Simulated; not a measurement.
```yaml
crystal:
  lattice:
    - [4.21817, 0.00000, 0.00000]
    - [0.00000, 4.21817, 0.00000]
    - [0.00000, 0.00000, 4.21817]
  atoms:
    - { symbol: Ta, position: [0.50000, 0.50000, 0.50000] }
    - { symbol: Al, position: [0.00000, 0.50000, 0.00000] }
    - { symbol: Al, position: [0.00000, 0.00000, 0.50000] }
    - { symbol: Al, position: [0.50000, 0.00000, 0.00000] }
    - { symbol: N, position: [0.50000, 0.00000, 0.50000] }
    - { symbol: N, position: [0.00000, 0.00000, 0.00000] }
    - { symbol: N, position: [0.50000, 0.50000, 0.00000] }
    - { symbol: N, position: [0.00000, 0.50000, 0.50000] }
```

Space group Pm-3m; a structure generated by program, which may or may not match a known phase.

Theory: DFT PBE, scalar-relativistic, plane waves, PAW.

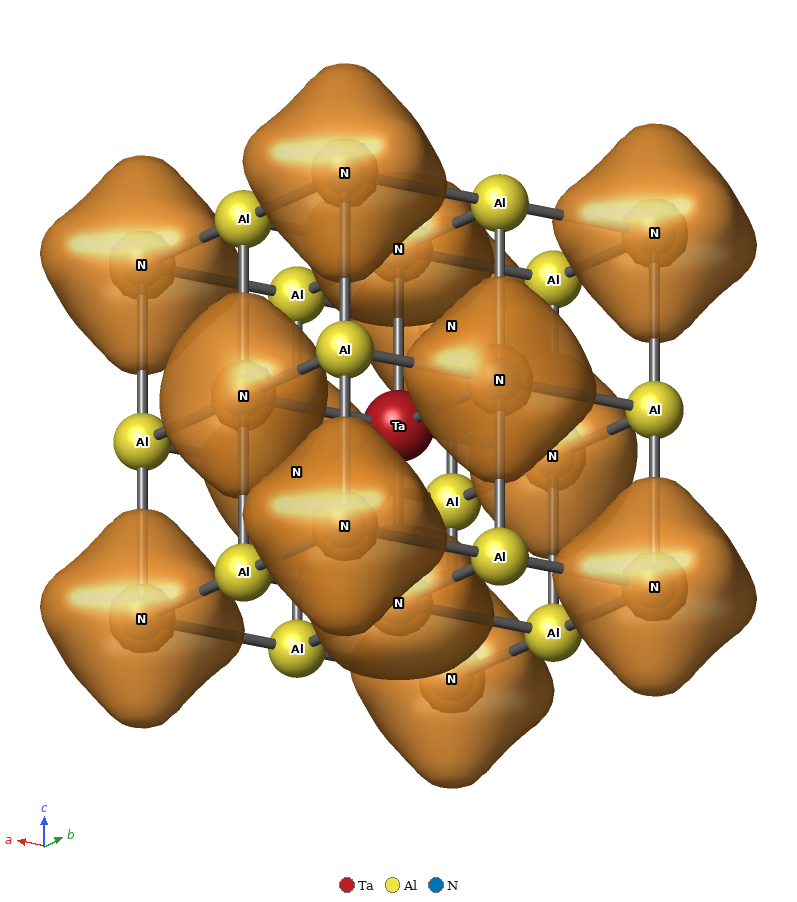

TaAl3N4. Isosurface of the ELF at 0.6 (orange), seen at an oblique angle. Core shells and regions of very low density are left out. Sticks mark near contacts.

In a PAW calculation such maps are meaningful between the atoms, not at the nuclei.

> Where are the electrons localised?

At this value the surface marks out four regions on N in which the atom's valence shell and bonds are merged, counted in one cell of 8 atoms. Any copies at cell faces, edges or corners count once.

Values along some short contacts:
Ta–N (2.11 Å): the ELF peaks at about 0.85 in the valence shell of N, 0.6 Å from its nucleus, and drops to about 0.15 between the two atoms; no localised pair shows between them. Al–N (2.11 Å): the ELF peaks at about 0.85 in the valence shell of N, 0.8 Å from its nucleus, and is about 0.80 at the midpoint.

Run time: the PBE cell relaxation behind this (8 atoms in its input) took 11 s of wall time on one thread of Intel Xeon 6975P-C (Granite Rapids), with a peak memory of 0.43 GiB. The command was `dft run input.yaml --threads 1 --pin off --max-ram 2560MiB --backend cpu --events-out ev --progress --plain --runs-dir out`. The host was shared, so the time is rough. The program was a development build.
